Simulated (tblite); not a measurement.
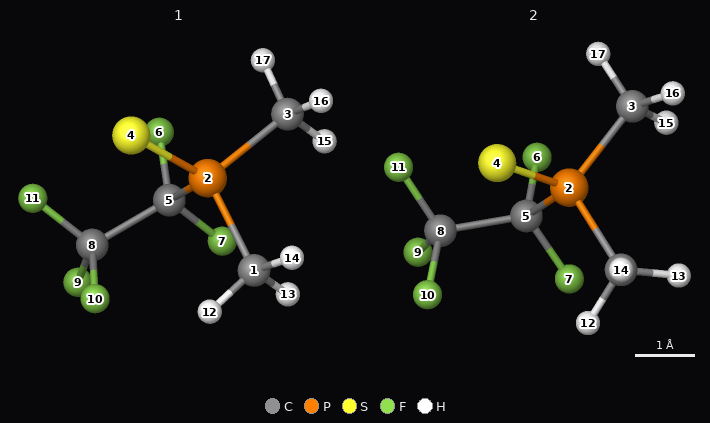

Two geometries of C$_{4}$H$_{6}$F$_{5}$PS, drawn at one scale. One is the start of a relaxation, the other its converged end. A ball-and-stick model, seen at a tilt.

These are results of tblite 0.8.0, GFN2-xTB geometry optimisation, gas phase, not measurements. 

Q: Which of the two is the end point?

A: Structure 1 is the relaxed one. The largest move after the best rigid fit is that of H13, 0.85 Å. By element the largest moves are H 0.85 Å, F 0.72 Å, S 0.57 Å, C 0.29 Å, P 0.25 Å. Near-neighbour distances that change, for instance: P2–S4 1.709 → 1.926 Å, P2–C5 1.808 → 1.917 Å, C8–F9 1.399 → 1.332 Å, C5–F6 1.392 → 1.349 Å. Among the angles between lasting bonds that change: C1–P2–S4 107.2° → 118.2°, C3–P2–C5 106.0° → 97.1°, C5–C8–F9 104.9° → 112.9°. Groups turn about C1–P2 by about 35°, P2–C5 by about 30°, C5–C8 by about 20°. Over 92 geometry steps the energy falls by 55.0 kcal/mol. The run took 0.87 s on 1 thread of Arm Neoverse V1, on a shared host.
